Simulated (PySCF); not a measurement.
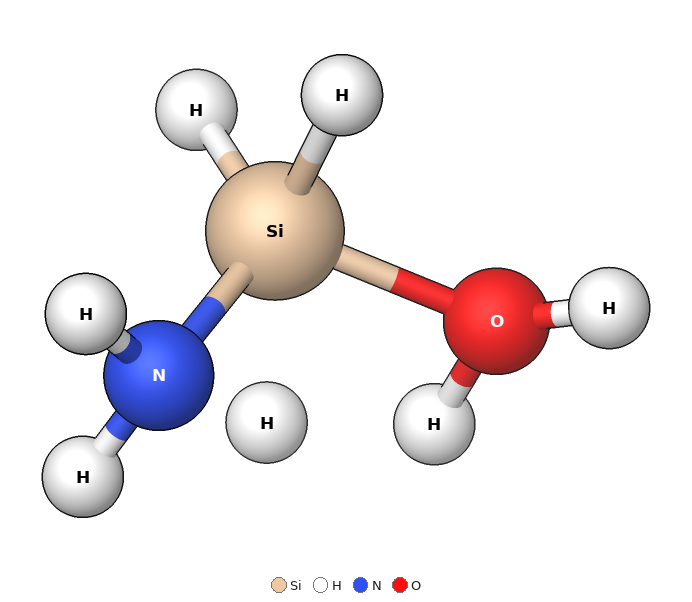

(Drawn from a calculation with PySCF.)

The picture shows a molecular structure as a ball-and-stick model. Every bond is drawn as one stick, whatever its order.

Geometry: start.

What does the picture show?

It has 10 atoms: 7 hydrogen, 1 nitrogen, 1 oxygen and 1 silicon (H7NOSi). Judged by distances it falls into 2 fragments: H6NOSi, H.

The PBE0-D4/def2-SVP run behind this (10 atoms in its input) needed 68 s on 4 threads of Arm Neoverse V2. The host was shared with other jobs.
